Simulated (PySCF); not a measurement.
## Molecular dynamics of AlH$_{2}$Cl (part 1 of 3)

System: AlH$_{2}$Cl, SMILES [H][Al]([H])[Cl].
Method: HF/cc-pV(D+d)Z, RHF (PySCF 2.14.0).

The geometry comes from this level: GFN2-xTB.

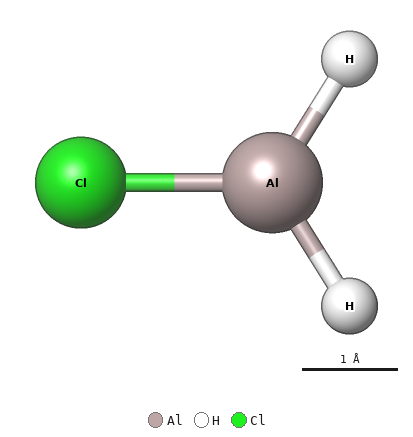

The starting structure (ball-and-stick view, seen on its broad side). Sticks mark near contacts.

## Input (calc.py)
```python
import numpy
from pyscf import gto
from pyscf import md

mol = gto.M(
    atom='''
Al   0.049780   0.082930  -0.002200
H    1.587020   0.109500   0.013310
H   -0.651090   1.451440  -0.019500
Cl  -0.985710  -1.643880   0.008400
''',
    basis='cc-pv(d+d)z',
    charge=0,
    verbose=3,
    max_memory=1860,
)

calc0 = mol.RHF()
calc0.level_shift = 0.1
veloc = md.distributions.MaxwellBoltzmannVelocity(mol, T=300, rng=numpy.random.default_rng(903))
frames = []
dyn = md.integrators.NVTBerendson(calc0.nuc_grad_method().as_scanner(), dt=20.7, steps=25, veloc=veloc, T=300, taut=500, incore_anyway=True, frames=frames)
dyn.run()
print('time (au)  E_pot  E_kin  E_tot')
for f in frames:
    print('%8.1f %15.8f %12.8f %15.8f' % (f.time, f.epot, f.ekin, f.etot))
```

Run on 1 thread of Intel Xeon @ 2.90GHz (Ice Lake), 192 GiB of memory available, shared host.

Launch command:
```bash
OMP_NUM_THREADS=1 python calc.py
```

## What the program printed
```
BOMD Time 0.00
converged SCF energy = -702.643920692981
--------------- RHF_Scanner gradients ---------------
         x                y                z
0 Al    -0.0182788671    -0.0305361217    -0.0000295346
1 H    -0.0107215451     0.0051318424    -0.0000669187
2 H     0.0095627345    -0.0070119725     0.0002303010
3 Cl     0.0194376777     0.0324162518    -0.0001338477
----------------------------------------------
----------- NVTBerendson final geometry -----------
         x                y                z
0 Al     0.0940705665     0.1567149875    -0.0041573975
1 H     2.9990331542     0.2069250106     0.0251522547
2 H    -1.2303817824     2.7428240862    -0.0368496594
3 Cl    -1.8627219382    -3.1064829817     0.0158736994
----------------------------------------------
------------ NVTBerendson final velocity -----------
         x                y                z
0 Al     0.0000059789     0.0000700301    -0.0001330153
1 H     0.0002186530    -0.0010624360    -0.0006288228
2 H    -0.0000947516     0.0008023379    -0.0012381508
3 Cl     0.0001462665     0.0002045399    -0.0000618347
----------------------------------------------
Ekin =   0.0061455195366
Epot = -702.6439206929812
Etot = -702.6377751734445

BOMD Time 20.70

WARN: Mole.unit (angstrom) is changed to B

converged SCF energy = -702.644081624968
--------------- RHF_Scanner gradients ---------------
         x                y                z
0 Al    -0.0184917055    -0.0331117683     0.0005674641
1 H    -0.0097334389     0.0047050838    -0.0002717846
2 H     0.0081098057    -0.0046757818     0.0000175180
3 Cl     0.0201153388     0.0330824663    -0.0003131975
----------------------------------------------
----------- NVTBerendson final geometry -----------
         x                y                z
0 Al     0.0942737668     0.1582954487    -0.0069065524
1 H     3.0048028018     0.1843671296     0.0121629633
2 H    -1.2334553826     2.7602252747    -0.0624677696
3 Cl    -1.8597640970    -3.1023643119     0.0145960931
----------------------------------------------
------------ NVTBerendson final velocity -----------
         x                y                z
0 Al     0.0000137077     0.0000833186    -0.0001329288
1 H     0.0003335624    -0.0011162598    -0.0006259708
2 H    -0.0001941715     0.0008669792    -0.0012376886
3 Cl     0.0001396248     0.0001935980    -0.0000616693
----------------------------------------------
Ekin =   0.0062859665355
Epot = -702.6440816249676
Etot = -702.6377956584322

BOMD Time 41.40
converged SCF energy = -702.644237085953
--------------- RHF_Scanner gradients ---------------
         x                y                z
0 Al    -0.0188876302    -0.0356862310     0.0012017103
1 H    -0.0083599003     0.0042225559    -0.0004738606
2 H     0.0065299250    -0.0021594761    -0.0002370524
3 Cl     0.0207176056     0.0336231512    -0.0004907973
----------------------------------------------
----------- NVTBerendson final geometry -----------
         x                y                z
0 Al     0.0946375176     0.1601610473    -0.0096553387
1 H     3.0128293067     0.1607564642    -0.0007379219
2 H    -1.2384127210     2.7786823755    -0.0880405027
3 Cl    -1.8569470513    -3.0984757597     0.0133230567
----------------------------------------------
------------ NVTBerendson final velocity -----------
         x                y                z
0 Al     0.0000215471     0.0000976351    -0.0001330445
1 H     0.0004348512    -0.0011644005    -0.0006205616
2 H    -0.0002762727     0.0009038133    -0.0012340622
3 Cl     0.0001327253     0.0001823935    -0.0000614197
----------------------------------------------
Ekin =   0.0064154009666
Epot = -702.6442370859531
Etot = -702.6378216849865

BOMD Time 62.10
converged SCF energy = -702.644359373092
--------------- RHF_Scanner gradients ---------------
         x                y                z
0 Al    -0.0194588850    -0.0381271802     0.0018716965
1 H    -0.0066729117     0.0036820940    -0.0006750561
2 H     0.0048915266     0.0004116387    -0.0005309627
3 Cl     0.0212402701     0.0340334475    -0.0006656776
----------------------------------------------
----------- NVTBerendson final geometry -----------
         x                y                z
0 Al     0.0951647855     0.1623328725    -0.0124082320
1 H     3.0227848460     0.1362166289    -0.0134986104
2 H    -1.2448798611     2.7975999232    -0.1134989335
3 Cl    -1.8542756165    -3.0948219448     0.0120562565
----------------------------------------------
------------ NVTBerendson final velocity -----------
         x                y                z
0 Al     0.0000295667     0.0001129423    -0.0001333839
1 H     0.0005185372    -0.0012062432    -0.0006126553
2 H    -0.0003399797     0.0009115721    -0.0012268846
3 Cl     0.0001256061     0.0001709869    -0.0000610900
----------------------------------------------
Ekin =   0.0065068241831
Epot = -702.6443593730921
Etot = -702.6378525489090

BOMD Time 82.80
converged SCF energy = -702.644429074229
--------------- RHF_Scanner gradients ---------------
         x                y                z
0 Al    -0.0201789200    -0.0403184901     0.0025719571
1 H    -0.0047569638     0.0030837067    -0.0008763125
2 H     0.0032559963     0.0029252365    -0.0008587484
3 Cl     0.0216798875     0.0343095469    -0.0008368962
----------------------------------------------
----------- NVTBerendson final geometry -----------
         x                y                z
0 Al     0.0958600052     0.1648308522    -0.0151703377
1 H     3.0342691710     0.1108821480    -0.0260692690
2 H    -1.2524698000     2.8163729823    -0.1387682758
3 Cl    -1.8517536390    -3.0914059967     0.0107971799
----------------------------------------------
------------ NVTBerendson final velocity -----------
         x                y                z
0 Al     0.0000378318     0.0001291597    -0.0001339763
1 H     0.0005815977    -0.0012412607    -0.0006023413
2 H    -0.0003850071     0.0008904311    -0.0012159032
3 Cl     0.0001183146     0.0001594509    -0.0000606891
----------------------------------------------
Ekin =   0.0065425300787
Epot = -702.6444290742293
Etot = -702.6378865441505

BOMD Time 103.50
converged SCF energy = -702.644437163941
--------------- RHF_Scanner gradients ---------------
         x                y                z
0 Al    -0.0210070055    -0.0421658363     0.0032937131
1 H    -0.0027018607     0.0024302175    -0.0010782772
2 H     0.0016751175     0.0052867381    -0.0012116810
3 Cl     0.0220337487     0.0344488807    -0.0010037549
----------------------------------------------
----------- NVTBerendson final geometry -----------
         x                y                z
0 Al     0.0967289324     0.1676729489    -0.0179474496
1 H     3.0468308655     0.0848969989    -0.0384022687
2 H    -1.2607978878     2.8344145867    -0.1637701649
3 Cl    -1.8493839293    -3.0882294852     0.0095470811
----------------------------------------------
------------ NVTBerendson final velocity -----------
         x                y                z
0 Al     0.0000463977     0.0001461724    -0.0001348531
1 H     0.0006220667    -0.0012690124    -0.0005897224
2 H    -0.0004117602     0.0008417911    -0.0012009945
3 Cl     0.0001109012     0.0001478613    -0.0000602283
----------------------------------------------
Ekin =   0.0065158173371
Epot = -702.6444371639406
Etot = -702.6379213466034

BOMD Time 124.20
converged SCF energy = -702.644385291027
--------------- RHF_Scanner gradients ---------------
         x                y                z
0 Al    -0.0218944310    -0.0435979470     0.0040261861
1 H    -0.0005964918     0.0017268981    -0.0012803784
2 H     0.0001908176     0.0074209558    -0.0015802044
3 Cl     0.0223001052     0.0344500930    -0.0011656033
----------------------------------------------
----------- NVTBerendson final geometry -----------
         x                y                z
0 Al     0.0977783793     0.1708745413    -0.0207460143
1 H     3.0599893247     0.0584131843    -0.0504521062
2 H    -1.2694945608     2.8511779280    -0.1884249506
3 Cl    -1.8471682863    -3.0852924799     0.0083069641
----------------------------------------------
------------ NVTBerendson final velocity -----------
         x                y                z
0 Al     0.0000553052     0.0001638407    -0.0001360436
1 H     0.0006390348    -0.0012891402    -0.0005749045
2 H    -0.0004212041     0.0007680157    -0.0011821500
3 Cl     0.0001034151     0.0001362907    -0.0000597198
----------------------------------------------
Ekin =   0.0064308409813
Epot = -702.6443852910274
Etot = -702.6379544500462

BOMD Time 144.90
converged SCF energy = -702.644284538262
--------------- RHF_Scanner gradients ---------------
         x                y                z
0 Al    -0.0227899218    -0.0445660294     0.0047572906
1 H     0.0014763724     0.0009815524    -0.0014817857
2 H    -0.0011646387     0.0092711715    -0.0019534396
3 Cl     0.0224781880     0.0343133055    -0.0013220653
----------------------------------------------
----------- NVTBerendson final geometry -----------
         x                y                z
0 Al     0.0990158733     0.1744479705    -0.0235730245
1 H     3.0732557629     0.0315894230    -0.0621752947
2 H    -1.2782152114     2.8661730054    -0.2126535621
3 Cl    -1.8451075850    -3.0825936908     0.0070775927
----------------------------------------------
------------ NVTBerendson final velocity -----------
         x                y                z
0 Al     0.0000645781     0.0001820076    -0.0001375716
1 H     0.0006325733    -0.0013013637    -0.0005579896
2 H    -0.0004147262     0.0006721687    -0.0011594592
3 Cl     0.0000959011     0.0001248049    -0.0000591753
----------------------------------------------
Ekin =   0.0063009522317
Epot = -702.6442845382616
Etot = -702.6379835860299

BOMD Time 165.60
converged SCF energy = -702.644153100541
--------------- RHF_Scanner gradients ---------------
         x                y                z
0 Al    -0.0236445826    -0.0450401282     0.0054747293
1 H     0.0034432764     0.0002035762    -0.0016805810
2 H    -0.0023668710     0.0107967883    -0.0023214281
3 Cl     0.0225681772     0.0340397636    -0.0014727202
----------------------------------------------
----------- NVTBerendson final geometry -----------
         x                y                z
0 Al     0.1004492707     0.1784022132    -0.0264358545
1 H     3.0861519922     0.0045899411    -0.0735300613
2 H    -1.2866472683     2.8789782275    -0.2363791510
3 Cl    -1.8432019036    -3.0801306594     0.0058595279
----------------------------------------------
------------ NVTBerendson final velocity -----------
         x                y                z
0 Al     0.0000742218     0.0002005041    -0.0001394530
1 H     0.0006036078    -0.0013054697    -0.0005390715
2 H    -0.0003940115     0.0005577837    -0.0011330854
3 Cl     0.0000883976     0.0001134601    -0.0000586046
----------------------------------------------
Ekin =   0.0061460252495
Epot = -702.6441531005410
Etot = -702.6380070752914

BOMD Time 186.30
converged SCF energy = -702.644013363074
--------------- RHF_Scanner gradients ---------------
         x                y                z
0 Al    -0.0244150699    -0.0450059653     0.0061663146
1 H     0.0052419678    -0.0005962521    -0.0018746360
2 H    -0.0033980824     0.0119701861    -0.0026744003
3 Cl     0.0225711845     0.0336320313    -0.0016172784
----------------------------------------------
----------- NVTBerendson final geometry -----------
         x                y                z
0 Al     0.1020863494     0.1827426059    -0.0293420427
1 H     3.0982263527    -0.0224164202    -0.0844760901
2 H    -1.2945150315     2.8892479027    -0.2595280590
3 Cl    -1.8414506750    -3.0778999724     0.0046531855
----------------------------------------------
------------ NVTBerendson final velocity -----------
         x                y                z
0 Al     0.0000842237     0.0002191515    -0.0001416932
1 H     0.0005537707    -0.0013012960    -0.0005182325
2 H    -0.0003609413     0.0004286829    -0.0011032379
3 Cl     0.0000809356     0.0001023019    -0.0000580148
----------------------------------------------
Ekin =   0.0059892862119
Epot = -702.6440133630742
Etot = -702.6380240768623

BOMD Time 207.00
converged SCF energy = -702.643888805794
--------------- RHF_Scanner gradients ---------------
         x                y                z
0 Al    -0.0250656236    -0.0444611828     0.0068203401
1 H     0.0068217675    -0.0014063473    -0.0020616304
2 H    -0.0042453552     0.0127736161    -0.0030032066
3 Cl     0.0224892112     0.0330939140    -0.0017555031
----------------------------------------------
----------- NVTBerendson final geometry -----------
         x                y                z
0 Al     0.1039343879     0.1874705531    -0.0322990200
1 H     3.1090666414    -0.0492567926    -0.0949741653
2 H    -1.3015827725     2.8967168318    -0.2820303768
3 Cl    -1.8398528446    -3.0758974768     0.0034589147
----------------------------------------------
------------ NVTBerendson final velocity -----------
         x                y                z
0 Al     0.0000945519     0.0002377593    -0.0001442844
1 H     0.0004852535    -0.0012887134    -0.0004955387
2 H    -0.0003175196     0.0002888549    -0.0010701493
3 Cl     0.0000735384     0.0000913655    -0.0000574092
----------------------------------------------
Ekin =   0.0058541036183
Epot = -702.6438888057942
Etot = -702.6380347021759

BOMD Time 227.70
converged SCF energy = -702.643801063786
--------------- RHF_Scanner gradients ---------------
         x                y                z
0 Al    -0.0255688611    -0.0434122340     0.0074257279
1 H     0.0081430044    -0.0022147269    -0.0022392062
2 H    -0.0048992393     0.0131965236    -0.0032993409
3 Cl     0.0223250959     0.0324304373    -0.0018871807
----------------------------------------------
----------- NVTBerendson final geometry -----------
         x                y                z
0 Al     0.1059997310     0.1925831645    -0.0353137904
1 H     3.1183103831    -0.0757546386    -0.1049858125
2 H    -1.3076567678     2.9012032410    -0.3038201850
3 Cl    -1.8384070153    -3.0741184678     0.0022770910
----------------------------------------------
------------ NVTBerendson final velocity -----------
         x                y                z
0 Al     0.0001051556     0.0002561214    -0.0001472037
1 H     0.0004006822    -0.0012676120    -0.0004710394
2 H    -0.0002658288     0.0001423892    -0.0010340602
3 Cl     0.0000662220     0.0000806768    -0.0000567865
----------------------------------------------
Ekin =   0.0057610587907
Epot = -702.6438010637863
Etot = -702.6380400049957

BOMD Time 248.40
converged SCF energy = -702.643767374891
--------------- RHF_Scanner gradients ---------------
         x                y                z
0 Al    -0.0259056635    -0.0418721122     0.0079720785
1 H     0.0091759046    -0.0030093172    -0.0024050809
2 H    -0.0053526994     0.0132336004    -0.0035549057
3 Cl     0.0220824583     0.0316478291    -0.0020120919
----------------------------------------------
----------- NVTBerendson final geometry -----------
         x                y                z
0 Al     0.1082873525     0.1980728215    -0.0383925874
1 H     3.1256530713    -0.1017301979    -0.1144730660
2 H    -1.3125868821     2.9026111027    -0.3248357918
3 Cl    -1.8371115550    -3.0725578215     0.0011082098
----------------------------------------------
------------ NVTBerendson final velocity -----------
         x                y                z
0 Al     0.0001159645     0.0002740121    -0.0001504117
1 H     0.0003030248    -0.0012379043    -0.0004447719
2 H    -0.0002080142    -0.0000065417    -0.0009952194
3 Cl     0.0000589972     0.0000702550    -0.0000561410
----------------------------------------------
Ekin =   0.0057255198619
Epot = -702.6437673748914
Etot = -702.6380418550295

BOMD Time 269.10
converged SCF energy = -702.643798574112
--------------- RHF_Scanner gradients ---------------
         x                y                z
0 Al    -0.0260644265    -0.0398590149     0.0084497094
1 H     0.0098993017    -0.0037781759    -0.0025571215
2 H    -0.0056005097     0.0128837059    -0.0037626000
3 Cl     0.0217656345     0.0307534849    -0.0021299879
----------------------------------------------
----------- NVTBerendson final geometry -----------
         x                y                z
0 Al     0.1108004428     0.2039267470    -0.0415405521
1 H     3.1308550360    -0.1270015359    -0.1233985274
2 H    -1.3162681613     2.9009324257    -0.3450203852
3 Cl    -1.8359646447    -3.0712100451    -0.0000470400
----------------------------------------------
```

The PySCF run behind this (4 atoms in its input) took 44 s of wall time on one thread of Intel Xeon Platinum 8375C (Ice Lake). The machine was shared with other jobs, which can slow a run.
